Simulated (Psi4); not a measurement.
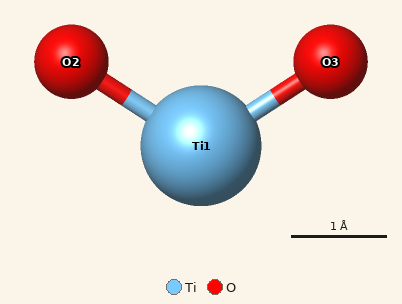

*The structure as given in the input (ball-and-stick view, seen on its broad side; atoms are numbered from 1 in the order of the input). Sticks mark near contacts.*

Bond lengths as drawn: O–Ti 1.63 Å.

## Single-point calculation of TiO2

TiO2, computed with MOHLYP/def2-TZVP, RKS, DKH2 (Psi4 1.11).

The geometry comes from this level: GFN2-xTB.

**Log**
```
Psi4 1.11 release

Relativistic analytic gradients are not implemented yet, re-routing to finite differences.

   => Loading Basis Set <=

    Name: DEF2-TZVP
    Role: ORBITAL
    Keyword: BASIS

         ---------------------------------------------------------
                                   SCF
                              RKS Reference
                        1 Threads,   1525 MiB Core
         ---------------------------------------------------------

  ==> Geometry <==

    Molecular point group: c1
    Full point group: Cs

    Geometry (in Bohr), charge = 0, multiplicity = 1:

       Center              X                  Y                   Z               Mass
    ------------   -----------------  -----------------  -----------------  -----------------
         TI          -0.005265195108    -0.674575693055     0.000000000000    47.947941980000
         O           -2.569414092747     1.031128929699     0.000000000000    15.994914619570
         O            2.585197563654     0.991046052851    -0.000000000000    15.994914619570

  Running in c1 symmetry.

  Rotational constants: A =      1.10407  B =      0.28329  C =      0.22544 [cm^-1]
  Rotational constants: A =  33099.16336  B =   8492.68156  C =   6758.55218 [MHz]
  Nuclear repulsion =  126.712608073075842

  Charge       = 0
  Multiplicity = 1
  Electrons    = 38
  Nalpha       = 19
  Nbeta        = 19

  ==> Algorithm <==

  SCF Algorithm Type is CD.
  DIIS enabled.
  MOM disabled.
  Fractional occupation disabled.
  Guess Type is SAD.
  Energy threshold   = 1.00e-06
  Density threshold  = 1.00e-10
  Integral threshold = 1.00e-12

  ==> Primary Basis <==

  -AO BASIS SET INFORMATION:
    Name                   = DEF2-TZVP
    Blend                  = DEF2-TZVP
    Total number of shells = 37
    Number of primitives   = 76
    Number of AO           = 124
    Number of SO           = 107
    Maximum AM             = 3
    Spherical Harmonics    = TRUE

  -Contraction Scheme:
    Atom   Type   All Primitives // Shells:
   ------ ------ --------------------------
       1    TI     17s 11p 7d 1f // 6s 4p 4d 1f
       2     O     11s 6p 2d 1f // 5s 3p 2d 1f
       3     O     11s 6p 2d 1f // 5s 3p 2d 1f

  ==> DFT Potential <==

   => LibXC <=

    Version 7.1.2

   => Composite Functional: MOHLYP <=

    MOHLYP GGA Exchange-Correlation Functional

    Deriv               =              1
    GGA                 =           TRUE
    Meta                =          FALSE

    Exchange Hybrid     =          FALSE
    MP2 Hybrid          =          FALSE

   => Exchange Functionals <=

    1.0000   Handy & Cohen OPTX 01

   => Correlation Functionals <=

    0.5000   Vosko, Wilk & Nusair (VWN5)
    0.5000   Lee, Yang & Parr

   => LibXC Density Thresholds  <==

    XC_GGA_XC_MOHLYP:  1.00E-15

   => XC_GGA_XC_MOHLYP Functional <=

    Functional for organometallic chemistry
    GGA   =           TRUE
    Meta  =          FALSE
    LRC   =          FALSE
    Alpha =   1.000000E+00
    Omega =   0.000000E+00

   => Molecular Quadrature <=

    Radial Scheme          =       TREUTLER
    Pruning Scheme         =           NONE
    Nuclear Scheme         =       TREUTLER

    Blocking Scheme        =         OCTREE
    BS radius alpha        =              1
    Pruning alpha          =              1
    Radial Points          =             75
    Spherical Points       =            302
    Total Points           =          65939
    Total Blocks           =            566
    Max Points             =            256
    Max Functions          =            105
    Weights Tolerance      =       1.00E-15

   => Loading Basis Set <=

    Name: (DEF2-TZVP AUX)
    Role: DECON
    Keyword: BASIS_RELATIVISTIC

  ==> Integral Setup <==

  ==> CDJK: Cholesky-decomposed J/K Matrices <==

    J tasked:                     Yes
    K tasked:                      No
    wK tasked:                     No
    Integrals threads:              1
    Memory [MiB]:                 981
    Algorithm:                   Core
    Integral Cache:              NONE
    Schwarz Cutoff:             1E-12
    Cholesky tolerance:      1.00E-04
    No. Cholesky vectors:         523

  Cached 100.0% of DFT collocation blocks in 0.160 [GiB].

    Computing 2-order Douglas-Kroll-Hess integrals.
    Adding Douglas-Kroll-Hess corrections to the potential integrals.
  Minimum eigenvalue in the overlap matrix is 3.3709335395E-03.
  Reciprocal condition number of the overlap matrix is 7.4888526181E-04.
    Using symmetric orthogonalization.

  ==> Pre-Iterations <==

  SCF Guess: Superposition of Atomic Densities via on-the-fly atomic UHF (no occupation information).

   -------------------------
    Irrep   Nso     Nmo
   -------------------------
     A        107     107
   -------------------------
    Total     107     107
   -------------------------

  ==> Iterations <==

                        Total Energy        Delta E     RMS |[F,P]|

   @RKS iter SAD: -1000.82033786641625   -1.00082e+03   0.00000e+00
   @RKS iter   1: -1000.93077809739646   -1.10440e-01   1.21107e-02 DIIS/ADIIS
   @RKS iter   2:  -983.21124976558474    1.77195e+01   5.71670e-02 DIIS/ADIIS
   @RKS iter   3:  -999.26321289037389   -1.60520e+01   1.97483e-02 DIIS/ADIIS
   @RKS iter   4: -1001.52047805103962   -2.25727e+00   1.87569e-03 DIIS/ADIIS
   @RKS iter   5: -1001.53081462242403   -1.03366e-02   1.28065e-03 DIIS/ADIIS
   @RKS iter   6: -1001.53664174811445   -5.82713e-03   4.96683e-04 DIIS/ADIIS
   @RKS iter   7: -1001.53747231882767   -8.30571e-04   2.03374e-04 DIIS/ADIIS
   @RKS iter   8: -1001.53747230822864    1.05990e-08   1.99537e-04 DIIS/ADIIS
   @RKS iter   9: -1001.53764856881389   -1.76261e-04   2.70736e-05 DIIS
   @RKS iter  10: -1001.53765076059267   -2.19178e-06   1.35138e-05 DIIS
   @RKS iter  11: -1001.53765150280128   -7.42209e-07   2.49259e-06 DIIS
   @RKS iter  12: -1001.53765152855465   -2.57534e-08   1.70836e-07 DIIS
   @RKS iter  13: -1001.53765152868368   -1.29035e-10   1.65383e-08 DIIS
   @RKS iter  14: -1001.53765152868584   -2.16005e-12   3.72434e-09 DIIS
   @RKS iter  15: -1001.53765152868573    1.13687e-13   3.92019e-10 DIIS
   @RKS iter  16: -1001.53765152868573    0.00000e+00   9.89888e-11 DIIS
  Energy and wave function converged.

  ==> Post-Iterations <==

   Electrons on quadrature grid:
      Ntotal   =   38.0000612070 ; deviation = 6.121e-05

    Orbital Energies [Eh]
    ---------------------

    Doubly Occupied:

       1A   -178.358129     2A    -19.630015     3A    -18.632966
       4A    -18.632957     5A    -16.267731     6A    -16.267600
       7A    -16.261709     8A     -2.231780     9A     -1.379535
      10A     -1.378502    11A     -1.372117    12A     -0.759385
      13A     -0.742718    14A     -0.276127    15A     -0.266568
      16A     -0.262569    17A     -0.245188    18A     -0.233411
      19A     -0.196665

    Virtual:

      20A     -0.127035    21A     -0.092720    22A     -0.086345
      23A     -0.017458    24A      0.000919    25A      0.023575
      26A      0.055290    27A      0.064045    28A      0.089051
      29A      0.103930    30A      0.109804    31A      0.110302
      32A      0.125076    33A      0.165086    34A      0.199509
      35A      0.471340    36A      0.489252    37A      0.502816
      38A      0.508906    39A      0.510218    40A      0.543328
      41A      0.564544    42A      0.564991    43A      0.579953
      44A      0.582014    45A      0.620504    46A      0.777824
      47A      0.801632    48A      0.990569    49A      1.123237
      50A      1.241681    51A      1.266987    52A      1.285539
      53A      1.293764    54A      1.298472    55A      1.339317
      56A      1.381696    57A      1.497374    58A      1.531493
      59A      1.592380    60A      1.730003    61A      1.750188
      62A      1.805100    63A      1.838277    64A      1.859362
      65A      1.901333    66A      1.941178    67A      2.018961
      68A      2.174213    69A      2.193702    70A      2.220463
      71A      2.246652    72A      2.347037    73A      2.381056
      74A      2.676291    75A      2.736396    76A      2.738418
      77A      2.752917    78A      2.953429    79A      2.954890
      80A      3.812923    81A      3.983394    82A      5.040276
      83A      5.047717    84A      5.052228    85A      5.052555
      86A      5.052711    87A      5.063088    88A      5.086274
      89A      5.114152    90A      5.245178    91A      5.257347
      92A      5.323156    93A      5.333453    94A      5.659219
      95A      5.716347    96A      6.138459    97A      6.162536
      98A      6.172472    99A      6.180384   100A      6.415208
     101A      6.438118   102A      6.441455   103A      6.507389
     104A      6.738936   105A      6.947528   106A     42.795121
     107A     42.830564

    Final Occupation by Irrep:
              A
    DOCC [    19 ]
    NA   [    19 ]
    NB   [    19 ]

  @RKS Final Energy: -1001.53765152868573

   => Energetics <=

    Nuclear Repulsion Energy =            126.7126080730758417
    One-Electron Energy =               -1629.4481965385343756
    Two-Electron Energy =                 558.4217606039331940
    DFT Exchange-Correlation Energy =     -57.2238236671603957
    Empirical Dispersion Energy =           0.0000000000000000
    VV10 Nonlocal Energy =                  0.0000000000000000
    Total Energy =                      -1001.5376515286857284

Computation Completed

Properties will be evaluated at   0.000000,   0.000000,   0.000000 [a0]

Properties computed using the SCF density matrix

 Multipole Moments:

 ------------------------------------------------------------------------------------
     Multipole            Electronic (a.u.)      Nuclear  (a.u.)        Total (a.u.)
 ------------------------------------------------------------------------------------

 L = 1.  Multiply by 2.5417464519 to convert [e a0] to [Debye]
 Dipole X            :         -0.0298481            0.0104335           -0.0194147
 Dipole Y            :         -3.8165543            1.3367346           -2.4798197
 Dipole Z            :          0.0000000           -0.0000000            0.0000000
 Magnitude           :                                                    2.4798957

 ------------------------------------------------------------------------------------

	total time  =          8 seconds =       0.13 minutes

    Psi4 run time: 0:00:07.87
```

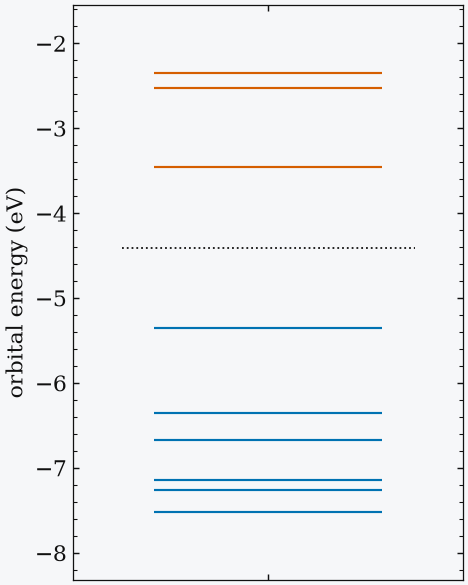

*Orbital energies near the frontier; the dotted line parts filled from empty levels, and levels within 0.02 eV of each other stand side by side.*

Highest filled −5.35 eV, lowest empty −3.46 eV, 1.89 eV apart.

This output came from the following input.

**Input file (o2ti.in)**
```
memory 1600 MB

molecule {
  0 1
  Ti     0.00859825    -0.01073364    -1.12372564
  O      2.57265425    -0.03783232     0.58190337
  O     -2.58123361     0.04854706     0.54182227
  units bohr
  symmetry c1
}

set {
  basis def2-TZVP
  scf_type cd
  d_convergence 1e-10
  print 2
  maxiter 100
  relativistic dkh
  dkh_order 2
}

energy_value, wavefunction = energy('mohlyp', return_wfn=True)
```

Run as:
```bash
psi4 -n 1 o2ti.in o2ti.out
```

**Results in brief**

- outcome: converged
- total energy: −1001.537652 hartree
- basis functions: 107
- HOMO: −5.35 eV
- LUMO: −3.46 eV
- dipole moment: 6.30 D
- hardware: 1 thread of Intel Xeon @ 2.90GHz (Ice Lake), 16 GiB of memory available, shared host
- wall time: 9 s
- peak memory: 0.42 GiB

Settings chosen away from the usual ones: d_convergence set to 1e-10; print set to 2.
